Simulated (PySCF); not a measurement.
C₅H₁₁GeN

The calculation's input:

```
{"job": {"kind": "uv", "xc": "wB97X-D", "basis": "def2-SVPD", "nstates": 8, "ntriplets": 3}, "charge": 0, "multiplicity": 1}
N      2.339749     0.790752     0.966438
Ge     1.286040     0.214847    -0.409477
C     -0.222131     1.499536    -0.606724
C     -1.308704     1.078308     0.326226
C     -1.751817    -0.170263     0.399154
C     -1.185084    -1.285794    -0.426480
C      0.301859    -1.504729    -0.118121
H      1.848461     0.963341     1.833068
H      3.153020     0.229618     1.176895
H      2.231450     0.180375    -1.595225
H     -0.579600     1.444510    -1.637979
H      0.082751     2.526542    -0.418471
H     -1.734959     1.839852     0.966194
H     -2.545679    -0.423419     1.088211
H     -1.289446    -1.040777    -1.488144
H     -1.738595    -2.209605    -0.242626
H      0.410366    -1.821978     0.920427
H      0.693559    -2.304798    -0.745023
```

Launched as:

```sh
OMP_NUM_THREADS=1 python probes_run.py task.json out
```

Geometry: GFN2-xTB.

All numbers below come from wB97X-D/def2-SVPD, SCF density, gas phase (PySCF 2.14.0).

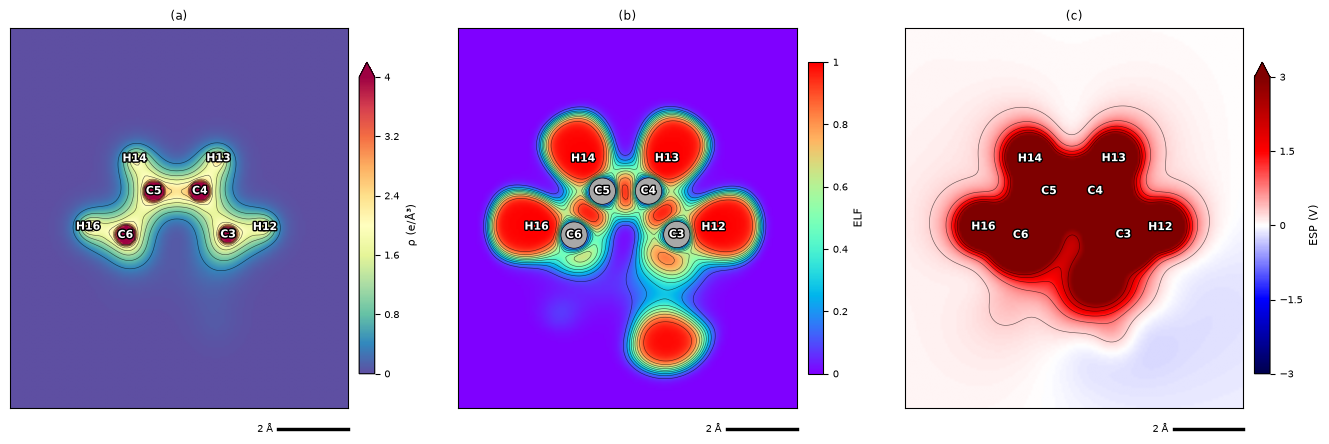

Figure 1. (a) total electron density; (b) electron localisation function; (c) molecular electrostatic potential on the plane of atoms C5, C6 and H16. Grey discs cover the atomic cores in the ELF map.

Question: Describe what can be read from this map.

Answer: The plane passes through C and H nuclei. C–C (1.33 Å): ρ is about 2.3 e/Å³ halfway; the ELF peaks at about 0.95 between the atoms (a short, multiple covalent bond). C–C (1.49 Å): ρ is about 1.7 e/Å³ halfway; the ELF peaks at about 0.95 between the atoms: a shared electron pair. C–H (1.08 Å): ρ is about 2 e/Å³ halfway; the ELF climbs to about 1 towards the hydrogen, as it does in any bond to H (a covalent bond by its length). The potential has no marked negative region in this plane.

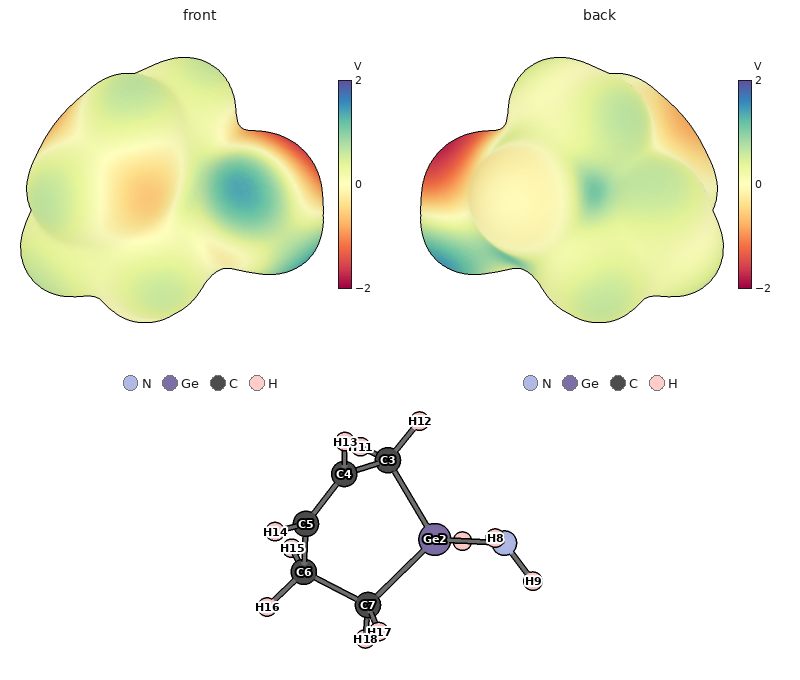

Figure 2. The electrostatic potential painted on the density surface at 0.002 e/bohr³, seen from the front and from behind; the colour scale runs from red (negative) to blue (positive). The bare structure is drawn below in the same view.

Question: Where is the surface potential most negative and most positive?

Answer: The most negative region (about −1.7 V) lies over N1, the most positive (about +1.4 V) over H8 and H9. N1 is a likely acceptor of a hydrogen bond.

Question: What dipole moment does the calculation give?

Answer: Its dipole moment is 1.14 D.

Cost: the TDDFT wB97X-D/def2-SVPD run behind this (18 atoms in its input) took 93 s on one thread of Arm Neoverse V2, with a peak memory of 1.1 GiB. The host was shared, so the time is rough.
